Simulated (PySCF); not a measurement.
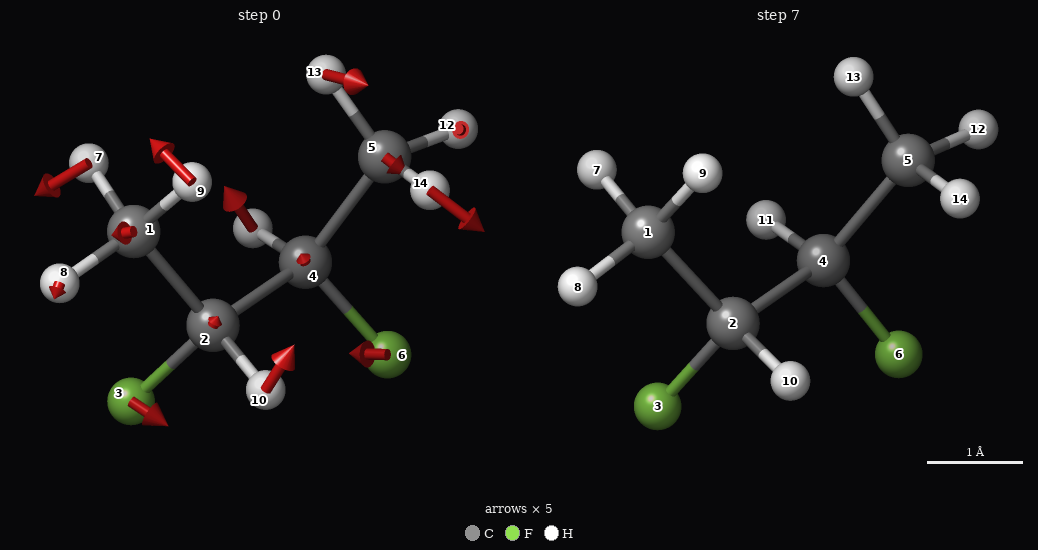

The structure of C4H8F2 before (left) and after (right) a relaxation, at one scale. The red arrows give the displacements, 5 times their true length.

The picture is a ball-and-stick view, seen at a tilt.

The start comes from GFN2-xTB.

Computed with PBE0-D3(BJ)/def2-SVP geometry optimisation, gas phase (PySCF). 

What changed between the two?

H7 moves most after the best rigid fit: 0.15 Å. Largest moves by element: H 0.15 Å, F 0.10 Å, C 0.06 Å. Some distances before and after: C2–C4 1.533 → 1.517 Å, C1–H9 1.085 → 1.099 Å, C1–H7 1.087 → 1.101 Å, C1–C2 1.520 → 1.510 Å. Over 7 geometry steps the energy falls by 0.051 eV. Largest force component: 0.78 eV/Å at the start, 0.012 eV/Å at the end. The run took about 50 core-seconds on a shared host.
